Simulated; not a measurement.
# Y on Pd(111): change of the work function, part 2 of 4

How does Y on the fcc site change the work function of Pd(111) as the layer fills?

Plane-wave DFT, PBE, built-in PAW.

So far, work function, upper face (eV): step 2 (the clean slab) 5.27.

## (3) The covered slab, k-mesh 4×4×1, coverage 0.111 ML

System of this step: YPd36 (Y/Pd(111)). The cell holds 37 atoms: 36 Pd and 1 Y. Its edges and angles: a = 8.252 Å, b = 8.252 Å, c = 27.837 Å, α = 90.0°, β = 90.0°, γ = 60.0°. Vacuum lies along c.

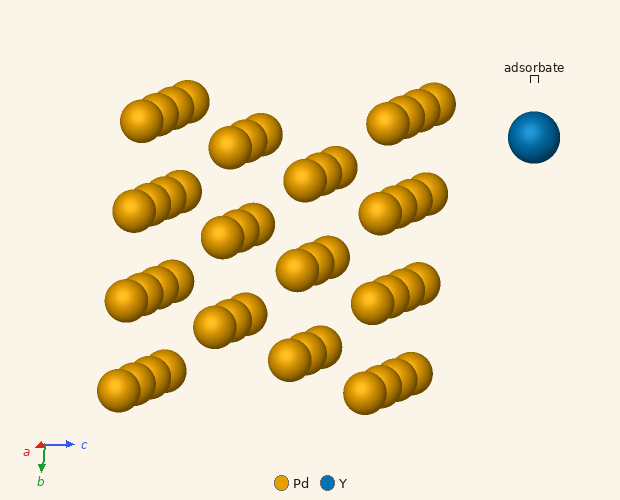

The cell of this step (palladium orange, yttrium blue). Some periodic images of atoms are drawn too.

The clean slab as it ended is repeated in the plane and the adsorbate is set on one face; the cell's size fixes the coverage, and the k-mesh shrinks with it to keep the sampling density about even. Adsorbate and upper layers relax, since the dipole depends on the height.

Contents of input.yaml:

```yaml
crystal:
  lattice:
    - [8.2519361365, 0.0, 0.0]
    - [4.1259680682, 7.1463863246, 0.0]
    - [0.0, 0.0, 27.8371584771]
  atoms:
    - { symbol: Pd, position: [0.0, 0.0, 0.323308861] }
    - { symbol: Pd, position: [0.1111111111, 0.1111111111, 0.4039885234] }
    - { symbol: Pd, position: [0.2222222222, 0.2222222222, 0.4863960791] }
    - { symbol: Pd, position: [0.0, 0.0, 0.5691536469] }
    - { symbol: Pd, position: [0.0, 0.3333333333, 0.323308861] }
    - { symbol: Pd, position: [0.1111111111, 0.4444444444, 0.4039885234] }
    - { symbol: Pd, position: [0.2222222222, 0.5555555556, 0.4863960791] }
    - { symbol: Pd, position: [0.0, 0.3333333333, 0.5691536469] }
    - { symbol: Pd, position: [0.0, 0.6666666667, 0.323308861] }
    - { symbol: Pd, position: [0.1111111111, 0.7777777778, 0.4039885234] }
    - { symbol: Pd, position: [0.2222222222, 0.8888888889, 0.4863960791] }
    - { symbol: Pd, position: [0.0, 0.6666666667, 0.5691536469] }
    - { symbol: Pd, position: [0.3333333333, 0.0, 0.323308861] }
    - { symbol: Pd, position: [0.4444444444, 0.1111111111, 0.4039885234] }
    - { symbol: Pd, position: [0.5555555556, 0.2222222222, 0.4863960791] }
    - { symbol: Pd, position: [0.3333333333, 0.0, 0.5691536469] }
    - { symbol: Pd, position: [0.3333333333, 0.3333333333, 0.323308861] }
    - { symbol: Pd, position: [0.4444444444, 0.4444444444, 0.4039885234] }
    - { symbol: Pd, position: [0.5555555556, 0.5555555556, 0.4863960791] }
    - { symbol: Pd, position: [0.3333333333, 0.3333333333, 0.5691536469] }
    - { symbol: Pd, position: [0.3333333333, 0.6666666667, 0.323308861] }
    - { symbol: Pd, position: [0.4444444444, 0.7777777778, 0.4039885234] }
    - { symbol: Pd, position: [0.5555555556, 0.8888888889, 0.4863960791] }
    - { symbol: Pd, position: [0.3333333333, 0.6666666667, 0.5691536469] }
    - { symbol: Pd, position: [0.6666666667, 0.0, 0.323308861] }
    - { symbol: Pd, position: [0.7777777778, 0.1111111111, 0.4039885234] }
    - { symbol: Pd, position: [0.8888888889, 0.2222222222, 0.4863960791] }
    - { symbol: Pd, position: [0.6666666667, 0.0, 0.5691536469] }
    - { symbol: Pd, position: [0.6666666667, 0.3333333333, 0.323308861] }
    - { symbol: Pd, position: [0.7777777778, 0.4444444444, 0.4039885234] }
    - { symbol: Pd, position: [0.8888888889, 0.5555555556, 0.4863960791] }
    - { symbol: Pd, position: [0.6666666667, 0.3333333333, 0.5691536469] }
    - { symbol: Pd, position: [0.6666666667, 0.6666666667, 0.323308861] }
    - { symbol: Pd, position: [0.7777777778, 0.7777777778, 0.4039885234] }
    - { symbol: Pd, position: [0.8888888889, 0.8888888889, 0.4863960791] }
    - { symbol: Pd, position: [0.6666666667, 0.6666666667, 0.5691536469] }
    - { symbol: "Y", position: [0.1111111111, 0.1111111111, 0.676691139] }
kpoints:
  mp_grid: { grid: [4, 4, 1] }
hamiltonian:
  xc: pbe
scf:
  occupations: { method: fermi_dirac, width: 0.1 }
  convergence: { dr2_threshold: 1.0e-08 }
efield:
  axis: 3
  dipole_correction: true
  ramp_position: 0.97
  ramp_width: 0.06
relax:
  f_tol: 0.02
  max_steps: 60
  constraints:
    - { sites: [0, 1, 4, 5, 8, 9, 12, 13, 16, 17, 20, 21, 24, 25, 28, 29, 32, 33] }
output:
  write_potential: true
  write_density: true
  volumetric_format: npy
```

Run with:

```
dft run input.yaml --threads 4 --pin off --max-ram 16384MiB --backend cpu --events-out ev --progress --plain --runs-dir out
```

Numbers of over 12 decimals in the logs are rounded to 6 here.

Output:

```text
[...]
Crystal: 37 atoms, lattice volume = 1641.600 Å³
Basis set: ecut = 420 eV, 32079 PW (Γ), exchange–correlation on 120×120×384 points (8 copies of the dense FFT grid, shifted against one another)
Bands: 396, of which v1, the nominal top of the filled ones, is band 330 counted from 1 (329 counted from 0)
Symmetry: 6 space group operations
[...]
k-points: 4 of 16 (time reversal used)
[...]
SCF iter   1: F=—  HF=-254862.151334 eV  |F-HF|=—  |Δ(HF+E_count)|=         —  Δρ=1.09e-2  dr2=2.03e1  ethr=1.77e-3  p=0.673 e·Å  D=7.42e-2 V/Å  ΔV_dip=-2.07 eV  dr2_dipole=5.36e-1  V_vac-E_F(+/−)=2.83/4.90 eV  ⟨swp⟩=7.0  Hψ=6466  notcnv=0  defer=80
[...]
SCF iter  15: F=-254861.786236 eV  HF=-254861.786236 eV  |F-HF|=1.00e-8  |Δ(HF+E_count)|=   7.83e-9  Δρ=3.23e-7  dr2=4.04e-9  ethr=1.52e-12  p=0.672 e·Å  D=7.40e-2 V/Å  ΔV_dip=-2.06 eV  dr2_dipole=4.19e-11  V_vac-E_F(+/−)=3.18/5.24 eV  ⟨swp⟩=6.0  Hψ=9329  notcnv=0
SCF 1 converged in 15 iterations: F = -254861.786236 eV  dr2 = 4.04e-9
[...]
relax step   1: F+E_penalty+E_count = -254861.78623572 eV  Δ(F+E_penalty+E_count) = +0.000e0 eV  max|allowed force component| = 3.216e0 eV/Å  Δτ_max = 0.0000 Å  (15 SCF iters, accepted)
[...]
SCF iter  13: F=-254862.575363 eV  HF=-254862.575363 eV  |F-HF|=7.95e-9  |Δ(HF+E_count)|=   2.61e-8  Δρ=3.59e-7  dr2=3.99e-9  ethr=1.52e-12  p=0.720 e·Å  D=7.93e-2 V/Å  ΔV_dip=-2.21 eV  dr2_dipole=1.07e-10  V_vac-E_F(+/−)=3.04/5.24 eV  ⟨swp⟩=7.8  Hψ=8917  notcnv=0
SCF 2 converged in 13 iterations: F = -254862.575363 eV  dr2 = 3.99e-9
[...]
relax step   2: F+E_penalty+E_count = -254862.57536269 eV  Δ(F+E_penalty+E_count) = -7.891e-1 eV  max|allowed force component| = 3.543e0 eV/Å  Δτ_max = 0.1949 Å  (13 SCF iters, accepted)
SCF iter   1: F=—  HF=-254863.423733 eV  |F-HF|=—  |Δ(HF+E_count)|=         —  Δρ=2.66e-3  dr2=1.46e-1  ethr=1.43e-4  p=0.720 e·Å  D=7.93e-2 V/Å  ΔV_dip=-2.21 eV  dr2_dipole=1.29e-2  V_vac-E_F(+/−)=3.04/5.25 eV  ⟨swp⟩=5.0  Hψ=4874  notcnv=0  defer=132
[...]
SCF iter  13: F=-254863.405496 eV  HF=-254863.405496 eV  |F-HF|=1.71e-8  |Δ(HF+E_count)|=   3.25e-8  Δρ=3.18e-7  dr2=2.78e-9  ethr=1.52e-12  p=0.777 e·Å  D=8.57e-2 V/Å  ΔV_dip=-2.38 eV  dr2_dipole=6.28e-12  V_vac-E_F(+/−)=2.86/5.24 eV  ⟨swp⟩=8.0  Hψ=9203  notcnv=0
SCF 3 converged in 13 iterations: F = -254863.405496 eV  dr2 = 2.78e-9
relax step   3: F+E_penalty+E_count = -254863.40549639 eV  Δ(F+E_penalty+E_count) = -8.301e-1 eV  max|allowed force component| = 3.460e0 eV/Å  Δτ_max = 0.1947 Å  (13 SCF iters, accepted)
[...]
relax step   4: F+E_penalty+E_count = -254864.09152281 eV  Δ(F+E_penalty+E_count) = -6.860e-1 eV  max|allowed force component| = 2.654e0 eV/Å  Δτ_max = 0.1935 Å  (13 SCF iters, accepted)
[...]
relax step   5: F+E_penalty+E_count = -254864.49550263 eV  Δ(F+E_penalty+E_count) = -4.040e-1 eV  max|allowed force component| = 9.081e-1 eV/Å  Δτ_max = 0.1995 Å  (13 SCF iters, accepted)
[...]
relax step   6: F+E_penalty+E_count = -254864.62474525 eV  Δ(F+E_penalty+E_count) = -1.292e-1 eV  max|allowed force component| = 4.167e-1 eV/Å  Δτ_max = 0.2000 Å  (13 SCF iters, accepted)
[...]
relax step   7: F+E_penalty+E_count = -254864.65280770 eV  Δ(F+E_penalty+E_count) = -2.806e-2 eV  max|allowed force component| = 7.693e-2 eV/Å  Δτ_max = 0.0451 Å  (12 SCF iters, accepted)
SCF iter   1: F=—  HF=-254864.651745 eV  |F-HF|=—  |Δ(HF+E_count)|=         —  Δρ=2.67e-4  dr2=2.05e-3  ethr=2.32e-6  p=0.755 e·Å  D=8.33e-2 V/Å  ΔV_dip=-2.32 eV  dr2_dipole=2.82e-4  V_vac-E_F(+/−)=2.93/5.25 eV  ⟨swp⟩=3.0  Hψ=2933  notcnv=0  defer=137
[...]
SCF iter  10: F=-254864.653836 eV  HF=-254864.653836 eV  |F-HF|=1.08e-8  |Δ(HF+E_count)|=   1.94e-8  Δρ=3.19e-7  dr2=3.28e-9  ethr=1.52e-12  p=0.758 e·Å  D=8.36e-2 V/Å  ΔV_dip=-2.33 eV  dr2_dipole=1.03e-10  V_vac-E_F(+/−)=2.93/5.25 eV  ⟨swp⟩=8.0  Hψ=9099  notcnv=0
SCF 8 converged in 10 iterations: F = -254864.653836 eV  dr2 = 3.28e-9
relax step   8: F+E_penalty+E_count = -254864.65383558 eV  Δ(F+E_penalty+E_count) = -1.028e-3 eV  max|allowed force component| = 2.621e-3 eV/Å  Δτ_max = 0.0073 Å  (10 SCF iters, accepted)
NSCF: frozen V_eff on 4 k-points
[...]
SCF converged after 10 iterations
Free energy (F): -254864.653836 eV
[...]
Internal energy: -254862.382814 eV  (E = F + TS)
E sigma→0 (E₀):  -254863.518325 eV
Entropy (-TS):   -2.271022 eV (-61.379 meV/atom)
Fermi energy:    3.933591 eV
Dipole field:    D = 0.083570 V/Å  (p = 0.758147 e·Å, saw-weighted, corrected)
Work function:   Φ+ = 2.9257 eV   Φ− = 5.2520 eV
[...]
--- Forces (eV/Å), atoms counted from 1 ---
  atom   1  Pd     0.01080422     0.00623782    -0.31287710
  atom   2  Pd     0.00000000     0.00000000     0.37424189
  atom   3  Pd    -0.00084558    -0.00048820    -0.00098606
  atom   4  Pd    -0.00010427    -0.00006020     0.00005728
  atom   5  Pd     0.00000000    -0.01247563    -0.31287710
  atom   6  Pd     0.02089366     0.01696112     0.31862446
  atom   7  Pd     0.00014832    -0.00008563    -0.00115327
  atom   8  Pd    -0.00000000     0.00012040     0.00005728
  atom   9  Pd     0.00654505    -0.00377878    -0.30440500
  atom  10  Pd    -0.00424193    -0.02657500     0.31862446
  atom  11  Pd    -0.00000000     0.00097639    -0.00098606
  atom  12  Pd     0.00034900    -0.00020150    -0.00023379
  atom  13  Pd    -0.01080422     0.00623782    -0.31287710
  atom  14  Pd     0.02513559     0.00961388     0.31862446
  atom  15  Pd    -0.00000000     0.00017127    -0.00115327
  atom  16  Pd     0.00010427    -0.00006020     0.00005728
  atom  17  Pd    -0.00054893    -0.00031693    -0.30661740
  atom  18  Pd     0.00000000     0.00000000     0.43273683
  atom  19  Pd    -0.00014832    -0.00008563    -0.00115327
  atom  20  Pd    -0.00226960    -0.00131035    -0.00037463
  atom  21  Pd    -0.00000000     0.00063385    -0.30661740
  atom  22  Pd     0.00424193    -0.02657500     0.31862446
  atom  23  Pd    -0.00062898     0.00036314     0.00095989
  atom  24  Pd    -0.00000000     0.00262071    -0.00037463
  atom  25  Pd    -0.00000000     0.00755757    -0.30440500
  atom  26  Pd    -0.02513559     0.00961388     0.31862446
  atom  27  Pd     0.00084558    -0.00048820    -0.00098606
  atom  28  Pd    -0.00000000     0.00040299    -0.00023379
  atom  29  Pd     0.00054893    -0.00031693    -0.30661740
  atom  30  Pd    -0.02089366     0.01696112     0.31862446
  atom  31  Pd     0.00000000    -0.00072628     0.00095989
  atom  32  Pd     0.00226960    -0.00131035    -0.00037463
  atom  33  Pd    -0.00654505    -0.00377878    -0.30440500
  atom  34  Pd     0.00000000     0.00000000     0.05950761
  atom  35  Pd     0.00062898     0.00036314     0.00095989
  atom  36  Pd    -0.00034900    -0.00020150    -0.00023379
  atom  37  Y     -0.00000000     0.00000000    -0.00135510
  max |Σ_I F_I| component: 1.23e-5 eV/Å
--- Band table (eV) ---
  k-point 0: bands = [... 326 lower, 3.6534, 3.6534, 3.6828, 3.6828, 3.6956, 3.6958, 3.7077, 3.7077, ... 62 higher]
  k-point 1: bands = [... 326 lower, 3.7787, 3.8086, 3.8188, 3.8548, 3.9140, 3.9187, 3.9346, 3.9468, ... 62 higher]
  k-point 2: bands = [... 326 lower, 3.8711, 3.8837, 3.8908, 3.9535, 4.0067, 4.0691, 4.0788, 4.0822, ... 62 higher]
  k-point 3: bands = [... 326 lower, 3.8740, 3.9209, 3.9315, 3.9509, 3.9654, 3.9770, 4.0781, 4.0895, ... 62 higher]
--- Relaxed structure (8 steps of the walk, 8 accepted, 0 SCFs on fresh bases) ---
  F+E_penalty+E_count = -254864.65383558 eV   max|allowed force component| = 2.621e-3 eV/Å
  atoms:
    - { symbol: Pd, position: [1.1111113280699722e-11, 1.1111113280699722e-11, 0.323309] }
    - { symbol: Pd, position: [0.111111, 0.111111, 0.4039885234] }
    - { symbol: Pd, position: [0.222680, 0.222680, 0.486557] }
    - { symbol: Pd, position: [-0.00373359, -0.00373359, 0.569734] }
    - { symbol: Pd, position: [1.1111112030448567e-11, 0.333333, 0.323309] }
    - { symbol: Pd, position: [0.111111, 0.444444, 0.4039885234] }
    - { symbol: Pd, position: [0.222670, 0.555332, 0.487517] }
    - { symbol: Pd, position: [-0.00373359, 0.340801, 0.569734] }
    - { symbol: Pd, position: [-2.2222168549745902e-11, 0.666667, 0.323309] }
    - { symbol: Pd, position: [0.111111, 0.777778, 0.4039885234] }
    - { symbol: Pd, position: [0.222680, 0.887974, 0.486557] }
    - { symbol: Pd, position: [-0.000215594, 0.666774, 0.570424] }
    - { symbol: Pd, position: [0.333333, 1.1111113280699722e-11, 0.323309] }
    - { symbol: Pd, position: [0.444444, 0.111111, 0.4039885234] }
    - { symbol: Pd, position: [0.555332, 0.222670, 0.487517] }
    - { symbol: Pd, position: [0.340801, -0.00373359, 0.569734] }
    - { symbol: Pd, position: [0.333333, 0.333333, 0.323309] }
    - { symbol: Pd, position: [0.444444, 0.444444, 0.4039885234] }
    - { symbol: Pd, position: [0.555332, 0.555332, 0.487517] }
    - { symbol: Pd, position: [0.333350, 0.333350, 0.571613] }
    - { symbol: Pd, position: [0.333333, 0.666667, 0.323309] }
    - { symbol: Pd, position: [0.444444, 0.777778, 0.4039885234] }
    - { symbol: Pd, position: [0.556784, 0.888275, 0.486260] }
    - { symbol: Pd, position: [0.333350, 0.666634, 0.571613] }
    - { symbol: Pd, position: [0.666667, -2.2222204306928902e-11, 0.323309] }
    - { symbol: Pd, position: [0.777778, 0.111111, 0.4039885234] }
    - { symbol: Pd, position: [0.887974, 0.222680, 0.486557] }
    - { symbol: Pd, position: [0.666774, -0.000215594, 0.570424] }
    - { symbol: Pd, position: [0.666667, 0.333333, 0.323309] }
    - { symbol: Pd, position: [0.777778, 0.444444, 0.4039885234] }
    - { symbol: Pd, position: [0.888275, 0.556784, 0.486260] }
    - { symbol: Pd, position: [0.666634, 0.333350, 0.571613] }
    - { symbol: Pd, position: [0.666667, 0.666667, 0.323309] }
    - { symbol: Pd, position: [0.777778, 0.777778, 0.4039885234] }
    - { symbol: Pd, position: [0.888275, 0.888275, 0.486260] }
    - { symbol: Pd, position: [0.666774, 0.666774, 0.570424] }
    - { symbol: Y, position: [0.111111, 0.111111, 0.640035] }
```

Elapsed: 18 min, on 4 threads of Arm Neoverse V2, shared host; peak memory 11 GiB; 54 min of CPU time.

The steps of the relaxation:

```csv
step,energy less that of the first step (eV),largest force component (eV/Å)
1,0.0000,3.2156
2,-0.7891,3.5426
3,-1.6193,3.4596
4,-2.3053,2.6543
5,-2.7093,0.9081
6,-2.8385,0.4167
7,-2.8666,0.0769
8,-2.8676,0.0026
```

Forces are held to the 6 operations that the run works with; a distortion that breaks them can't arise in this run.

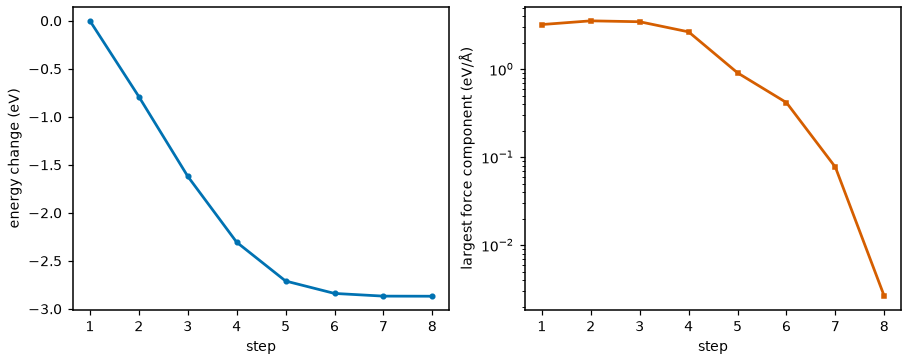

Energy and largest force along the relaxation.

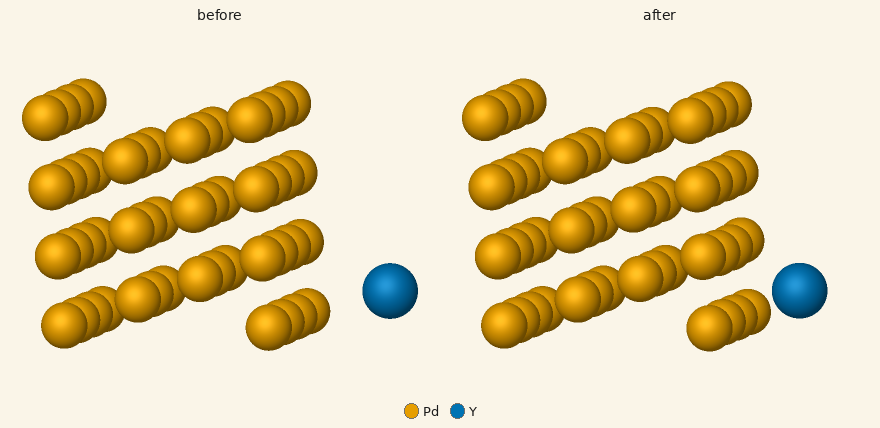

The structure before and after the relaxation, drawn at the same scale.

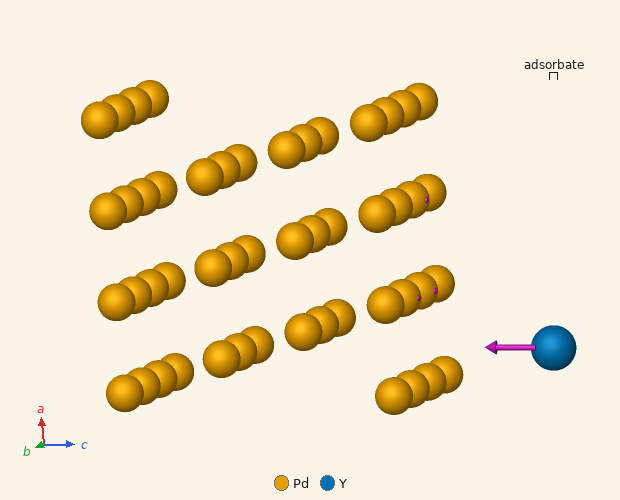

Displacements in the relaxation, exaggerated; the longest in the cell stands for 1.02 Å. Some periodic images of atoms are drawn too.

The atoms that moved most (Å):

```csv
atom,dx,dy,dz,length
Y37,0.000,0.000,-1.020,1.020
Pd24,0.000,0.000,0.068,0.068
Pd20,0.000,0.000,0.068,0.068
Pd32,0.000,0.000,0.068,0.068
Pd16,0.046,-0.027,0.016,0.056
Pd8,0.000,0.053,0.016,0.056
Pd4,-0.046,-0.027,0.016,0.056
Pd28,0.000,-0.002,0.035,0.035
```

The relaxed structure:

```xyz
37
Lattice="8.2519 0.0000 0.0000 4.1260 7.1464 0.0000 0.0000 0.0000 27.8372" Properties=species:S:1:pos:R:3
Pd    0.0000    0.0000    9.0000
Pd    1.3753    0.7940   11.2459
Pd    2.7563    1.5914   13.5444
Pd   -0.0462   -0.0267   15.8598
Pd    1.3753    2.3821    9.0000
Pd    2.7506    3.1762   11.2459
Pd    4.1287    3.9686   13.5711
Pd    1.3753    2.4355   15.8598
Pd    2.7506    4.7643    9.0000
Pd    4.1260    5.5583   11.2459
Pd    5.5013    6.3458   13.5444
Pd    2.7493    4.7650   15.8790
Pd    2.7506    0.0000    9.0000
Pd    4.1260    0.7940   11.2459
Pd    5.5013    1.5913   13.5711
Pd    2.7969   -0.0267   15.8598
Pd    4.1260    2.3821    9.0000
Pd    5.5013    3.1762   11.2459
Pd    6.8738    3.9686   13.5711
Pd    4.1262    2.3822   15.9121
Pd    5.5013    4.7643    9.0000
Pd    6.8766    5.5583   11.2459
Pd    8.2595    6.3480   13.5361
Pd    5.5013    4.7640   15.9121
Pd    5.5013    0.0000    9.0000
Pd    6.8766    0.7940   11.2459
Pd    8.2463    1.5914   13.5444
Pd    5.5013   -0.0015   15.8790
Pd    6.8766    2.3821    9.0000
Pd    8.2519    3.1762   11.2459
Pd    9.6273    3.9790   13.5361
Pd    6.8764    2.3822   15.9121
Pd    8.2519    4.7643    9.0000
Pd    9.6273    5.5583   11.2459
Pd   10.9950    6.3480   13.5361
Pd    8.2533    4.7650   15.8790
Y     1.3753    0.7940   17.8168
```

This step gave:

```
energy at zero smearing        : -254863.5183 eV
work function, upper face      : 2.926 eV
work function, lower face      : 5.252 eV
dipole along the normal        : 0.7581 e·Å
step between the vacuum levels : -2.326 eV
```

Running mean over 2.246 Å of the planar mean; the ramp of the sawtooth is left out. The electron's electrostatic potential energy less the Fermi level by z:

```csv
z (Å),electron's electrostatic potential energy less the Fermi level (eV)
4,5.25
6,5.20
8,-3.10
10,-8.48
12,-8.15
14,-8.22
16,-8.39
18,1.48
20,2.82
22,2.92
24,2.93
```

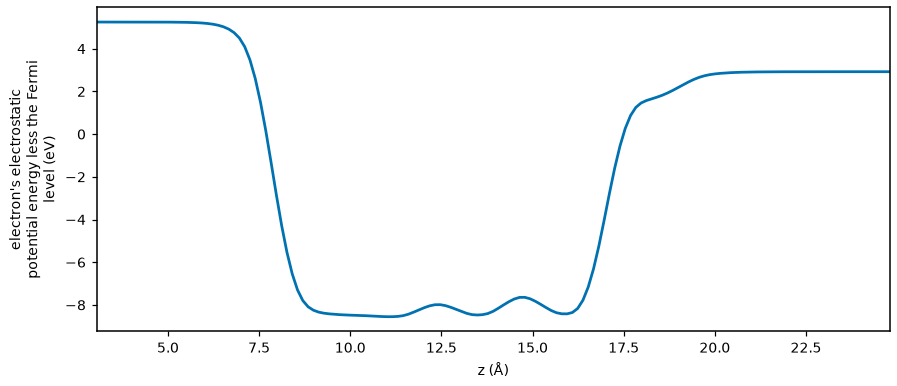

Electron's electrostatic potential energy less the Fermi level against z.

The relaxation took 8 steps and lowered the energy by 2.9 eV; the largest force on the free atoms ends at 0.0026 eV/Å.

The covered face has 2.93 eV, -2.34 eV against the clean one; the bare back face has moved by +0.00 eV, a measure of how thin the slab is.

[end of part 2 of 4]

[Logs are printed without paths, hosts, clocks, repeated set-up lines and the standing remarks that a program may print on its own settings, such as how far it seeks lower states.]

[Hosts, paths, dates, database ids (printed as entryN), source tags and the programs' standing remarks are cut or masked in the printed files.]

[Maps of the electrostatic potential energy from the program leave out the sawtooth potential of an applied field or a dipole correction, so their vacuum need not be flat; planar profiles and work functions include it.]
